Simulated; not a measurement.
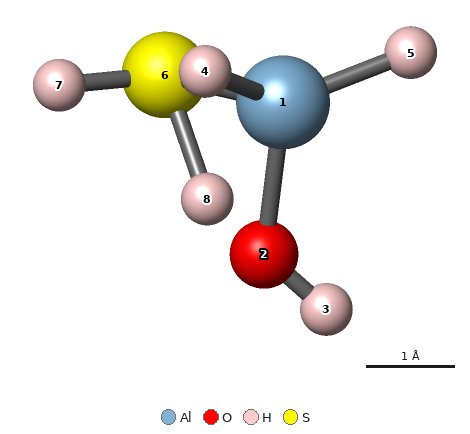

Figure 1. The starting structure (ball-and-stick view, seen at a tilt; atoms are numbered from 1 in the order of the input). Sticks mark near contacts. Bond lengths as drawn: Al–H 1.58 Å, Al–O 1.84 Å, Al–S 2.48 Å, H–O 0.97 Å and H–S 1.35 to 1.56 Å.

# Molecular dynamics, with input and output: AlH5SO (part 1 of 3)

AlH5SO, computed with RKS B3LYP/def2-SVP.

It belongs to a series of runs on one base structure; here: dynamics from the highest image of the converged band. Figures and captions count atoms from 1; the log counts them from 0 in places.

The input
```yaml
crystal:
  periodic: [false, false, false]
  atoms:
    - { symbol: Al, position_ang: [0.041193, 0.265426, 0.14397] }
    - { symbol: O, position_ang: [-0.237978, -0.131333, 1.921123] }
    - { symbol: H, position_ang: [-0.950804, -0.680733, 2.274015] }
    - { symbol: H, position_ang: [1.527534, 0.010693, -0.33138] }
    - { symbol: H, position_ang: [-1.247205, 0.038211, -0.750681] }
    - { symbol: S, position_ang: [-0.105893, 2.517048, 1.162344] }
    - { symbol: H, position_ang: [1.212789, 2.620276, 1.451902] }
    - { symbol: H, position_ang: [-0.307538, 1.232513, 2.019606] }
basis:
  gaussian: { orbitals: def2-SVP }
hamiltonian:
  xc: b3lyp
md:
  timestep: 0.5
  n_steps: 200
  ensemble: nve
  temperature: 100.0
  initial_velocities: maxwell_boltzmann
  seed: 6748
```

Machine: 1 thread of AMD EPYC (Zen 5), 32 GiB of memory available, shared host.

Launch command:
```bash
dft run input.yaml --threads 1 --pin off --max-ram 2048MiB --backend cpu --events-out ev --progress --plain --runs-dir out
```

What the program printed
```
Engine: dft, x86_64-unknown-linux-gnu
Functional definition: B3LYP
  parameter a0 = 0.2
  parameter ax = 0.72
  parameter ac = 0.81
  exchange = (1 - a0 - ax)*slater_x + ax*b88_x + a0*exact_x
  correlation = (1 - ac)*vwn_rpa_c + ac*lyp_c
758 factors; integrals over basis functions are off by at most 4.4e-4 eV
mean field evaluation 1: about -19551.4786 eV, gradient 5.0e1 eV
mean field evaluation 2: about -19540.4847 eV, gradient 9.1e1 eV
mean field evaluation 4: about -19555.9180 eV, gradient 2.8e0 eV
mean field evaluation 8: about -19555.9412 eV, gradient 1.6e-2 eV
mean field -19555.94117972 eV, -718.6675828618 hartree, gradient 1.8e-5 eV, S^2 0.000000; 0 other end points of the search recorded, 0 dependent functions left out
the calculation of the forces begins
reference -19555.94141817 eV, -718.6675916246 hartree; 21, 21 occupied and 54, 54 virtual orbitals, 758 factors
md step     0: t =     0.00 fs  T =   100.0 K  F+E_penalty+E_count = -19555.94117972 eV  E_kin = 0.077556 eV  conserved = -19555.86362372 eV  (23 SCF iters)
these checks for a lower state are left out or cut short: starts, cluster_reference, orbital_swaps, neighbouring_geometries, increment
758 factors; integrals over basis functions are off by at most 4.4e-4 eV
mean field evaluation 16: about -19555.9383 eV, gradient 8.4e-4 eV
mean field -19555.93959902 eV, -718.6675247719 hartree, gradient 4.2e-5 eV, S^2 0.000000; 0 other end points of the search recorded, 0 dependent functions left out
the calculation of the forces begins
reference -19555.93983729 eV, -718.6675335283 hartree; 21, 21 occupied and 54, 54 virtual orbitals, 758 factors
md step     1: t =     0.50 fs  T =    98.0 K  F+E_penalty+E_count = -19555.93959902 eV  E_kin = 0.076015 eV  conserved = -19555.86358429 eV  (24 SCF iters)
[... from here on the SCF iterations and repeated set-up lines of each step are left out, up to the last step ...]
md step     2: t =     1.00 fs  T =    92.4 K  F+E_penalty+E_count = -19555.93513880 eV  E_kin = 0.071670 eV  conserved = -19555.86346909 eV  (24 SCF iters)
md step     3: t =     1.50 fs  T =    85.4 K  F+E_penalty+E_count = -19555.92958473 eV  E_kin = 0.066251 eV  conserved = -19555.86333369 eV  (24 SCF iters)
md step     4: t =     2.00 fs  T =    79.6 K  F+E_penalty+E_count = -19555.92501557 eV  E_kin = 0.061765 eV  conserved = -19555.86325083 eV  (24 SCF iters)
md step     5: t =     2.50 fs  T =    76.6 K  F+E_penalty+E_count = -19555.92270664 eV  E_kin = 0.059445 eV  conserved = -19555.86326193 eV  (22 SCF iters)
md step     6: t =     3.00 fs  T =    76.3 K  F+E_penalty+E_count = -19555.92250224 eV  E_kin = 0.059153 eV  conserved = -19555.86334933 eV  (24 SCF iters)
md step     7: t =     3.50 fs  T =    76.9 K  F+E_penalty+E_count = -19555.92307537 eV  E_kin = 0.059623 eV  conserved = -19555.86345195 eV  (24 SCF iters)
md step     8: t =     4.00 fs  T =    76.5 K  F+E_penalty+E_count = -19555.92284845 eV  E_kin = 0.059340 eV  conserved = -19555.86350874 eV  (24 SCF iters)
md step     9: t =     4.50 fs  T =    74.0 K  F+E_penalty+E_count = -19555.92092349 eV  E_kin = 0.057429 eV  conserved = -19555.86349477 eV  (24 SCF iters)
md step    10: t =     5.00 fs  T =    69.7 K  F+E_penalty+E_count = -19555.91748517 eV  E_kin = 0.054059 eV  conserved = -19555.86342586 eV  (24 SCF iters)
md step    11: t =     5.50 fs  T =    64.8 K  F+E_penalty+E_count = -19555.91358404 eV  E_kin = 0.050245 eV  conserved = -19555.86333952 eV  (24 SCF iters)
md step    12: t =     6.00 fs  T =    61.0 K  F+E_penalty+E_count = -19555.91055516 eV  E_kin = 0.047279 eV  conserved = -19555.86327572 eV  (22 SCF iters)
md step    13: t =     6.50 fs  T =    59.5 K  F+E_penalty+E_count = -19555.90939428 eV  E_kin = 0.046134 eV  conserved = -19555.86326052 eV  (22 SCF iters)
md step    14: t =     7.00 fs  T =    60.6 K  F+E_penalty+E_count = -19555.91033739 eV  E_kin = 0.047037 eV  conserved = -19555.86330042 eV  (22 SCF iters)
md step    15: t =     7.50 fs  T =    63.7 K  F+E_penalty+E_count = -19555.91275800 eV  E_kin = 0.049378 eV  conserved = -19555.86338019 eV  (24 SCF iters)
md step    16: t =     8.00 fs  T =    67.0 K  F+E_penalty+E_count = -19555.91541224 eV  E_kin = 0.051946 eV  conserved = -19555.86346635 eV  (24 SCF iters)
md step    17: t =     8.50 fs  T =    68.9 K  F+E_penalty+E_count = -19555.91697521 eV  E_kin = 0.053459 eV  conserved = -19555.86351671 eV  (24 SCF iters)
md step    18: t =     9.00 fs  T =    68.6 K  F+E_penalty+E_count = -19555.91670241 eV  E_kin = 0.053204 eV  conserved = -19555.86349794 eV  (24 SCF iters)
md step    19: t =     9.50 fs  T =    66.4 K  F+E_penalty+E_count = -19555.91492443 eV  E_kin = 0.051515 eV  conserved = -19555.86340944 eV  (24 SCF iters)
md step    20: t =    10.00 fs  T =    64.1 K  F+E_penalty+E_count = -19555.91303307 eV  E_kin = 0.049740 eV  conserved = -19555.86329345 eV  (24 SCF iters)
md step    21: t =    10.50 fs  T =    64.0 K  F+E_penalty+E_count = -19555.91281757 eV  E_kin = 0.049600 eV  conserved = -19555.86321758 eV  (24 SCF iters)
md step    22: t =    11.00 fs  T =    67.3 K  F+E_penalty+E_count = -19555.91543615 eV  E_kin = 0.052205 eV  conserved = -19555.86323126 eV  (23 SCF iters)
md step    23: t =    11.50 fs  T =    73.9 K  F+E_penalty+E_count = -19555.92067608 eV  E_kin = 0.057348 eV  conserved = -19555.86332829 eV  (24 SCF iters)
md step    24: t =    12.00 fs  T =    82.0 K  F+E_penalty+E_count = -19555.92704665 eV  E_kin = 0.063596 eV  conserved = -19555.86345047 eV  (24 SCF iters)
md step    25: t =    12.50 fs  T =    89.1 K  F+E_penalty+E_count = -19555.93265480 eV  E_kin = 0.069125 eV  conserved = -19555.86352943 eV  (24 SCF iters)
md step    26: t =    13.00 fs  T =    93.8 K  F+E_penalty+E_count = -19555.93625587 eV  E_kin = 0.072728 eV  conserved = -19555.86352758 eV  (24 SCF iters)
md step    27: t =    13.50 fs  T =    95.9 K  F+E_penalty+E_count = -19555.93784459 eV  E_kin = 0.074391 eV  conserved = -19555.86345352 eV  (24 SCF iters)
md step    28: t =    14.00 fs  T =    97.0 K  F+E_penalty+E_count = -19555.93854760 eV  E_kin = 0.075200 eV  conserved = -19555.86334745 eV  (24 SCF iters)
md step    29: t =    14.50 fs  T =    99.0 K  F+E_penalty+E_count = -19555.94000965 eV  E_kin = 0.076751 eV  conserved = -19555.86325839 eV  (24 SCF iters)
md step    30: t =    15.00 fs  T =   103.7 K  F+E_penalty+E_count = -19555.94362933 eV  E_kin = 0.080406 eV  conserved = -19555.86322381 eV  (24 SCF iters)
md step    31: t =    15.50 fs  T =   111.8 K  F+E_penalty+E_count = -19555.94995761 eV  E_kin = 0.086697 eV  conserved = -19555.86326021 eV  (23 SCF iters)
md step    32: t =    16.00 fs  T =   122.6 K  F+E_penalty+E_count = -19555.95843803 eV  E_kin = 0.095080 eV  conserved = -19555.86335788 eV  (23 SCF iters)
md step    33: t =    16.50 fs  T =   134.2 K  F+E_penalty+E_count = -19555.96756494 eV  E_kin = 0.104082 eV  conserved = -19555.86348257 eV  (23 SCF iters)
md step    34: t =    17.00 fs  T =   144.2 K  F+E_penalty+E_count = -19555.97543181 eV  E_kin = 0.111848 eV  conserved = -19555.86358376 eV  (23 SCF iters)
md step    35: t =    17.50 fs  T =   150.7 K  F+E_penalty+E_count = -19555.98052253 eV  E_kin = 0.116909 eV  conserved = -19555.86361368 eV  (23 SCF iters)
md step    36: t =    18.00 fs  T =   153.3 K  F+E_penalty+E_count = -19555.98244124 eV  E_kin = 0.118888 eV  conserved = -19555.86355295 eV  (23 SCF iters)
md step    37: t =    18.50 fs  T =   153.1 K  F+E_penalty+E_count = -19555.98218311 eV  E_kin = 0.118753 eV  conserved = -19555.86343042 eV  (23 SCF iters)
md step    38: t =    19.00 fs  T =   152.6 K  F+E_penalty+E_count = -19555.98167076 eV  E_kin = 0.118357 eV  conserved = -19555.86331395 eV  (23 SCF iters)
md step    39: t =    19.50 fs  T =   154.0 K  F+E_penalty+E_count = -19555.98271131 eV  E_kin = 0.119442 eV  conserved = -19555.86326963 eV  (23 SCF iters)
md step    40: t =    20.00 fs  T =   158.2 K  F+E_penalty+E_count = -19555.98600250 eV  E_kin = 0.122688 eV  conserved = -19555.86331451 eV  (24 SCF iters)
md step    41: t =    20.50 fs  T =   164.4 K  F+E_penalty+E_count = -19555.99087732 eV  E_kin = 0.127471 eV  conserved = -19555.86340623 eV  (23 SCF iters)
md step    42: t =    21.00 fs  T =   170.8 K  F+E_penalty+E_count = -19555.99593482 eV  E_kin = 0.132456 eV  conserved = -19555.86347894 eV  (23 SCF iters)
md step    43: t =    21.50 fs  T =   176.1 K  F+E_penalty+E_count = -19556.00003696 eV  E_kin = 0.136546 eV  conserved = -19555.86349061 eV  (23 SCF iters)
md step    44: t =    22.00 fs  T =   179.9 K  F+E_penalty+E_count = -19556.00296959 eV  E_kin = 0.139527 eV  conserved = -19555.86344276 eV  (23 SCF iters)
md step    45: t =    22.50 fs  T =   183.2 K  F+E_penalty+E_count = -19556.00544050 eV  E_kin = 0.142070 eV  conserved = -19555.86337049 eV  (23 SCF iters)
md step    46: t =    23.00 fs  T =   187.3 K  F+E_penalty+E_count = -19556.00855667 eV  E_kin = 0.145240 eV  conserved = -19555.86331681 eV  (23 SCF iters)
md step    47: t =    23.50 fs  T =   193.2 K  F+E_penalty+E_count = -19556.01315392 eV  E_kin = 0.149841 eV  conserved = -19555.86331291 eV  (23 SCF iters)
md step    48: t =    24.00 fs  T =   201.1 K  F+E_penalty+E_count = -19556.01929930 eV  E_kin = 0.155932 eV  conserved = -19555.86336778 eV  (23 SCF iters)
md step    49: t =    24.50 fs  T =   209.7 K  F+E_penalty+E_count = -19556.02614015 eV  E_kin = 0.162674 eV  conserved = -19555.86346663 eV  (23 SCF iters)
md step    50: t =    25.00 fs  T =   217.3 K  F+E_penalty+E_count = -19556.03214115 eV  E_kin = 0.168568 eV  conserved = -19555.86357339 eV  (23 SCF iters)
md step    51: t =    25.50 fs  T =   221.8 K  F+E_penalty+E_count = -19556.03565984 eV  E_kin = 0.172020 eV  conserved = -19555.86364031 eV  (23 SCF iters)
md step    52: t =    26.00 fs  T =   221.9 K  F+E_penalty+E_count = -19556.03570002 eV  E_kin = 0.172075 eV  conserved = -19555.86362551 eV  (23 SCF iters)
md step    53: t =    26.50 fs  T =   217.9 K  F+E_penalty+E_count = -19556.03254856 eV  E_kin = 0.169030 eV  conserved = -19555.86351861 eV  (23 SCF iters)
md step    54: t =    27.00 fs  T =   212.2 K  F+E_penalty+E_count = -19556.02790645 eV  E_kin = 0.164547 eV  conserved = -19555.86335938 eV  (23 SCF iters)
md step    55: t =    27.50 fs  T =   207.6 K  F+E_penalty+E_count = -19556.02425472 eV  E_kin = 0.161028 eV  conserved = -19555.86322666 eV  (23 SCF iters)
md step    56: t =    28.00 fs  T =   206.9 K  F+E_penalty+E_count = -19556.02364101 eV  E_kin = 0.160447 eV  conserved = -19555.86319425 eV  (23 SCF iters)
md step    57: t =    28.50 fs  T =   210.5 K  F+E_penalty+E_count = -19556.02657211 eV  E_kin = 0.163294 eV  conserved = -19555.86327845 eV  (23 SCF iters)
md step    58: t =    29.00 fs  T =   217.1 K  F+E_penalty+E_count = -19556.03176982 eV  E_kin = 0.168343 eV  conserved = -19555.86342700 eV  (23 SCF iters)
md step    59: t =    29.50 fs  T =   223.6 K  F+E_penalty+E_count = -19556.03695542 eV  E_kin = 0.173398 eV  conserved = -19555.86355780 eV  (23 SCF iters)
md step    60: t =    30.00 fs  T =   227.6 K  F+E_penalty+E_count = -19556.04009409 eV  E_kin = 0.176481 eV  conserved = -19555.86361287 eV  (22 SCF iters)
md step    61: t =    30.50 fs  T =   227.9 K  F+E_penalty+E_count = -19556.04030467 eV  E_kin = 0.176722 eV  conserved = -19555.86358275 eV  (24 SCF iters)
md step    62: t =    31.00 fs  T =   225.0 K  F+E_penalty+E_count = -19556.03803280 eV  E_kin = 0.174535 eV  conserved = -19555.86349792 eV  (23 SCF iters)
md step    63: t =    31.50 fs  T =   220.7 K  F+E_penalty+E_count = -19556.03459638 eV  E_kin = 0.171192 eV  conserved = -19555.86340391 eV  (23 SCF iters)
md step    64: t =    32.00 fs  T =   216.8 K  F+E_penalty+E_count = -19556.03147332 eV  E_kin = 0.168133 eV  conserved = -19555.86334032 eV  (23 SCF iters)
md step    65: t =    32.50 fs  T =   214.5 K  F+E_penalty+E_count = -19556.02966997 eV  E_kin = 0.166341 eV  conserved = -19555.86332864 eV  (23 SCF iters)
md step    66: t =    33.00 fs  T =   214.0 K  F+E_penalty+E_count = -19556.02937353 eV  E_kin = 0.166005 eV  conserved = -19555.86336829 eV  (22 SCF iters)
md step    67: t =    33.50 fs  T =   214.7 K  F+E_penalty+E_count = -19556.02996775 eV  E_kin = 0.166532 eV  conserved = -19555.86343547 eV  (23 SCF iters)
md step    68: t =    34.00 fs  T =   215.2 K  F+E_penalty+E_count = -19556.03041057 eV  E_kin = 0.166919 eV  conserved = -19555.86349124 eV  (23 SCF iters)
md step    69: t =    34.50 fs  T =   214.5 K  F+E_penalty+E_count = -19556.02985205 eV  E_kin = 0.166355 eV  conserved = -19555.86349680 eV  (23 SCF iters)
md step    70: t =    35.00 fs  T =   212.5 K  F+E_penalty+E_count = -19556.02822675 eV  E_kin = 0.164788 eV  conserved = -19555.86343879 eV  (23 SCF iters)
md step    71: t =    35.50 fs  T =   210.3 K  F+E_penalty+E_count = -19556.02643669 eV  E_kin = 0.163089 eV  conserved = -19555.86334750 eV  (23 SCF iters)
md step    72: t =    36.00 fs  T =   209.6 K  F+E_penalty+E_count = -19556.02586795 eV  E_kin = 0.162581 eV  conserved = -19555.86328715 eV  (23 SCF iters)
md step    73: t =    36.50 fs  T =   211.6 K  F+E_penalty+E_count = -19556.02742071 eV  E_kin = 0.164110 eV  conserved = -19555.86331078 eV  (23 SCF iters)
md step    74: t =    37.00 fs  T =   215.7 K  F+E_penalty+E_count = -19556.03072113 eV  E_kin = 0.167305 eV  conserved = -19555.86341572 eV  (23 SCF iters)
md step    75: t =    37.50 fs  T =   220.0 K  F+E_penalty+E_count = -19556.03417360 eV  E_kin = 0.170634 eV  conserved = -19555.86353955 eV  (23 SCF iters)
md step    76: t =    38.00 fs  T =   222.1 K  F+E_penalty+E_count = -19556.03589340 eV  E_kin = 0.172287 eV  conserved = -19555.86360631 eV  (22 SCF iters)
md step    77: t =    38.50 fs  T =   220.9 K  F+E_penalty+E_count = -19556.03485952 eV  E_kin = 0.171283 eV  conserved = -19555.86357642 eV  (22 SCF iters)
md step    78: t =    39.00 fs  T =   216.7 K  F+E_penalty+E_count = -19556.03153223 eV  E_kin = 0.168067 eV  conserved = -19555.86346496 eV  (22 SCF iters)
md step    79: t =    39.50 fs  T =   211.9 K  F+E_penalty+E_count = -19556.02764333 eV  E_kin = 0.164319 eV  conserved = -19555.86332394 eV  (23 SCF iters)
md step    80: t =    40.00 fs  T =   209.1 K  F+E_penalty+E_count = -19556.02539737 eV  E_kin = 0.162184 eV  conserved = -19555.86321335 eV  (23 SCF iters)
md step    81: t =    40.50 fs  T =   210.6 K  F+E_penalty+E_count = -19556.02653335 eV  E_kin = 0.163357 eV  conserved = -19555.86317674 eV  (23 SCF iters)
md step    82: t =    41.00 fs  T =   217.1 K  F+E_penalty+E_count = -19556.03162956 eV  E_kin = 0.168401 eV  conserved = -19555.86322905 eV  (23 SCF iters)
md step    83: t =    41.50 fs  T =   227.6 K  F+E_penalty+E_count = -19556.03985902 eV  E_kin = 0.176505 eV  conserved = -19555.86335415 eV  (23 SCF iters)
md step    84: t =    42.00 fs  T =   239.5 K  F+E_penalty+E_count = -19556.04924992 eV  E_kin = 0.185742 eV  conserved = -19555.86350781 eV  (23 SCF iters)
md step    85: t =    42.50 fs  T =   249.8 K  F+E_penalty+E_count = -19556.05738734 eV  E_kin = 0.193756 eV  conserved = -19555.86363105 eV  (23 SCF iters)
md step    86: t =    43.00 fs  T =   256.2 K  F+E_penalty+E_count = -19556.06234795 eV  E_kin = 0.198677 eV  conserved = -19555.86367071 eV  (23 SCF iters)
md step    87: t =    43.50 fs  T =   257.8 K  F+E_penalty+E_count = -19556.06351477 eV  E_kin = 0.199906 eV  conserved = -19555.86360874 eV  (23 SCF iters)
md step    88: t =    44.00 fs  T =   255.8 K  F+E_penalty+E_count = -19556.06183638 eV  E_kin = 0.198356 eV  conserved = -19555.86347999 eV  (23 SCF iters)
md step    89: t =    44.50 fs  T =   252.6 K  F+E_penalty+E_count = -19556.05927983 eV  E_kin = 0.195921 eV  conserved = -19555.86335839 eV  (23 SCF iters)
md step    90: t =    45.00 fs  T =   250.7 K  F+E_penalty+E_count = -19556.05770667 eV  E_kin = 0.194396 eV  conserved = -19555.86331037 eV  (24 SCF iters)
md step    91: t =    45.50 fs  T =   250.8 K  F+E_penalty+E_count = -19556.05787263 eV  E_kin = 0.194524 eV  conserved = -19555.86334838 eV  (23 SCF iters)
md step    92: t =    46.00 fs  T =   252.5 K  F+E_penalty+E_count = -19556.05922707 eV  E_kin = 0.195799 eV  conserved = -19555.86342800 eV  (24 SCF iters)
md step    93: t =    46.50 fs  T =   254.1 K  F+E_penalty+E_count = -19556.06056792 eV  E_kin = 0.197081 eV  conserved = -19555.86348739 eV  (22 SCF iters)
md step    94: t =    47.00 fs  T =   254.6 K  F+E_penalty+E_count = -19556.06097443 eV  E_kin = 0.197483 eV  conserved = -19555.86349174 eV  (23 SCF iters)
md step    95: t =    47.50 fs  T =   253.9 K  F+E_penalty+E_count = -19556.06035486 eV  E_kin = 0.196907 eV  conserved = -19555.86344767 eV  (24 SCF iters)
md step    96: t =    48.00 fs  T =   252.7 K  F+E_penalty+E_count = -19556.05936956 eV  E_kin = 0.195981 eV  conserved = -19555.86338833 eV  (24 SCF iters)
md step    97: t =    48.50 fs  T =   252.2 K  F+E_penalty+E_count = -19556.05893128 eV  E_kin = 0.195581 eV  conserved = -19555.86334987 eV  (24 SCF iters)
md step    98: t =    49.00 fs  T =   253.1 K  F+E_penalty+E_count = -19556.05963722 eV  E_kin = 0.196282 eV  conserved = -19555.86335505 eV  (24 SCF iters)
md step    99: t =    49.50 fs  T =   255.3 K  F+E_penalty+E_count = -19556.06139834 eV  E_kin = 0.197991 eV  conserved = -19555.86340758 eV  (24 SCF iters)
md step   100: t =    50.00 fs  T =   257.7 K  F+E_penalty+E_count = -19556.06337984 eV  E_kin = 0.199889 eV  conserved = -19555.86349101 eV  (24 SCF iters)
md step   101: t =    50.50 fs  T =   258.8 K  F+E_penalty+E_count = -19556.06426660 eV  E_kin = 0.200694 eV  conserved = -19555.86357219 eV  (24 SCF iters)
md step   102: t =    51.00 fs  T =   256.8 K  F+E_penalty+E_count = -19556.06279437 eV  E_kin = 0.199184 eV  conserved = -19555.86361013 eV  (24 SCF iters)
md step   103: t =    51.50 fs  T =   251.2 K  F+E_penalty+E_count = -19556.05839710 eV  E_kin = 0.194825 eV  conserved = -19555.86357246 eV  (24 SCF iters)
md step   104: t =    52.00 fs  T =   242.7 K  F+E_penalty+E_count = -19556.05169782 eV  E_kin = 0.188240 eV  conserved = -19555.86345748 eV  (24 SCF iters)
md step   105: t =    52.50 fs  T =   233.6 K  F+E_penalty+E_count = -19556.04450242 eV  E_kin = 0.181193 eV  conserved = -19555.86330928 eV  (24 SCF iters)
```
